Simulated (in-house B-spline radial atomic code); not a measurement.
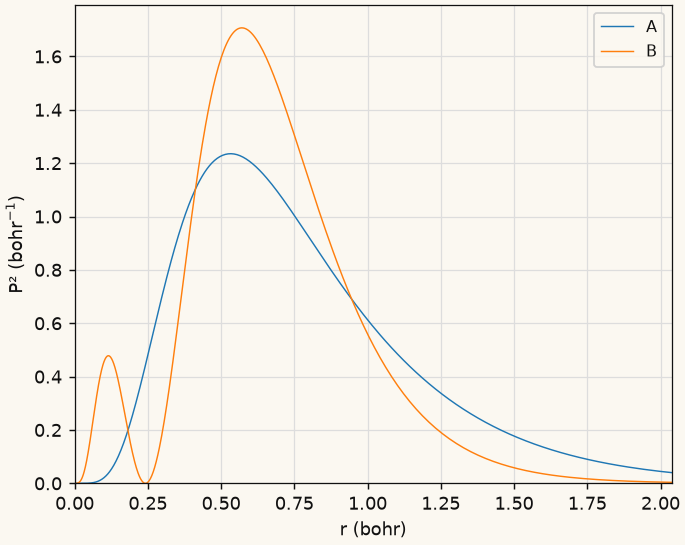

The gallium ion Ga³⁺ in the configuration [Ar] 3d10. Level of theory: non-relativistic PBE, spin-polarised, spherical fractional occupations, point nucleus, basis-set limit. Computed with an in-house B-spline radial code.

```
Z = 31
electrons = 28.0
configuration = [Ar] 3d10
hamiltonian = nr
method = pbe,pbe
spin_polarised = True
```

Launched within a batch that task.json describes:
```bash
python run_scf.py task.json out
```

The plot shows the radial probability densities P² of 3d and 3p.

> Which curve belongs to which orbital?

A is 3d; B is 3p. 3p: outer maximum at 0.571 bohr, ⟨r⟩ = 0.683 bohr, 1 node, eigenvalue −131.1 eV; 3d: outer maximum at 0.532 bohr, ⟨r⟩ = 0.784 bohr, 0 nodes, eigenvalue −52.9 eV.

Timing: the calculation behind this took 0.13 s on one thread (processor not recorded).
